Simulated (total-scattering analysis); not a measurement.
# Neighbours and bond angles in liquid Mg

Liquid Mg at 1060 K, in a periodic box of 450 atoms; classical molecular dynamics, EAM Mg potential (Sun et al., Phys. Rev. B 73, 024116 (2006)). The density is 1.49 g/cm³. All curves are averages over 8.4 ps. How it was made: 450 atoms placed at random at 1.59 g/cm³, melted at 1250 K for 8 ps, cooled at 50 K/ps.

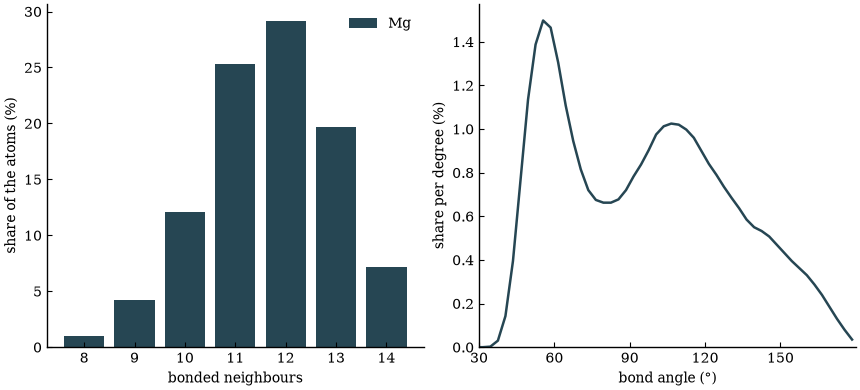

Two atoms count as bonded up to 4.22 Å for Mg–Mg, the first minimum of their pair function. 29 % of the Mg atoms have 12 neighbours (11.69 on average). The angles between two bonds at an atom cluster around 56° and 107°. An angle near 60° belongs to three atoms that are all neighbours of one another, as in dense packings.

Values given without a source come from calculations.

Cost of the run (LAMMPS, dynamics of 13513 steps in all, Mg, 450 atoms): 9.3 s of wall time on 1 thread of Arm Neoverse V2, shared host.
